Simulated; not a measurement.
# A small benchmark: atomisation enthalpy at 298 K

8 molecules with nitrogen; the atomisation enthalpy at 298 K in kJ/mol, computed less measured. Shapes, held fixed at every level: PBE0-D4/def2-TZVP. Flexible molecules stand in one conformer, not always the lowest. Thermal terms are harmonic and unscaled (PBE0-D4/def2-TZVP); the spin-orbit lowering of the free atoms is taken from their spectra. Programs: an electronic-structure code. Measured values: Active Thermochemical Tables, CRC Handbook of Chemistry and Physics.

Levels: A = HF/def2-TZVPP; B = PBE-D4/def2-TZVPP; C = wB97M-V/def2-TZVPP; D = CCSD/def2-TZVPP.

| molecule | from tabulated heats | A | B | C | D |
| --- | --- | --- | --- | --- | --- |
| HNC (hydrogen isocyanide) | 1215 | -456 | +55 | +13 | -82 |
| NH3 (SMILES N) | 1172 | -411 | +13 | +3 | -53 |
| C3H2N2 (SMILES N#CCC#N) | 3266 | -1142 | +177 | +19 | -200 |
| CH4N2O (urea) | 3029 | -1118 | +129 | +14 | -190 |
| C2H7N (dimethylamine) | 3448 | -989 | +65 | +11 | -132 |
| C3H5NO (acrylamide) | 4092 | -1286 | +162 | +15 | -214 |
| C3H7NO (propionamide) | 4657 | -1396 | +142 | +16 | -215 |
| C5H7N (1-methylpyrrole) | 5480 | -1585 | +202 | +19 | -265 |

Sum up the errors.


```tsv
level	kind	mean error	mean absolute error	worst case
HF/def2-TZVPP	Hartree–Fock	-1047.9	1047.9	C5H7N
PBE-D4/def2-TZVPP	GGA	+118.1	118.1	C5H7N
wB97M-V/def2-TZVPP	range-separated hybrid	+13.8	13.8	C3H2N2
CCSD/def2-TZVPP	coupled cluster or CI	-168.9	168.9	C5H7N
```

On this set wB97M-V/def2-TZVPP has the smallest mean absolute error and HF/def2-TZVPP the largest. HF/def2-TZVPP is too low in 8 of 8; PBE-D4/def2-TZVPP is too high in 8 of 8; wB97M-V/def2-TZVPP is too high in 8 of 8; CCSD/def2-TZVPP is too low in 8 of 8. Heats of the atoms come from ATcT where it has them. The tabulated value of CH4N2O is in doubt (older tables, estimates, or at odds with other calculations) and kept here. Over the 7 molecules whose values aren't doubted the mean absolute errors are A 1037.9; B 116.6; C 13.7; D 165.9. For HF/def2-TZVPP and CCSD/def2-TZVPP the error tends to grow with the atomisation enthalpy. Hartree–Fock lacks correlation and underbinds. Correlated wave functions converge slowly with the basis. CCSD also lacks the triples, which bind further. The set is small.

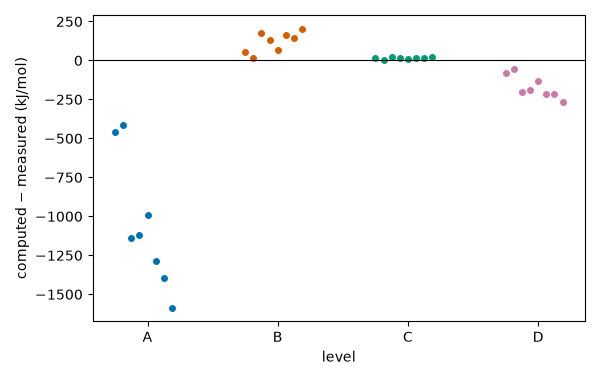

Errors of each level, one point a molecule.

Run times: 32 timed runs behind this (inputs of 3 to 13 atoms) needed 0.3 s to 4.8 min of wall time each (median 6.8 s), on 2 to 4 threads of various AMD EPYC and Arm Neoverse processors (where recorded). Of these: PBE-D4/def2-TZVPP single point (8 runs), 0.3 to 3 s each; wB97M-V/def2-TZVPP single point (8 runs), 0.81 to 13 s each; PBE0-D4/def2-TZVP vibrational analysis (8 runs), 2.4 s to 3.4 min each. Launch command of the longest: `dft run in.yaml --threads 4 --pin off --events-out ev --progress --plain --max-ram 10444MiB`. This isn't a like-for-like benchmark. Some hosts were shared with other jobs. The program was a development build.
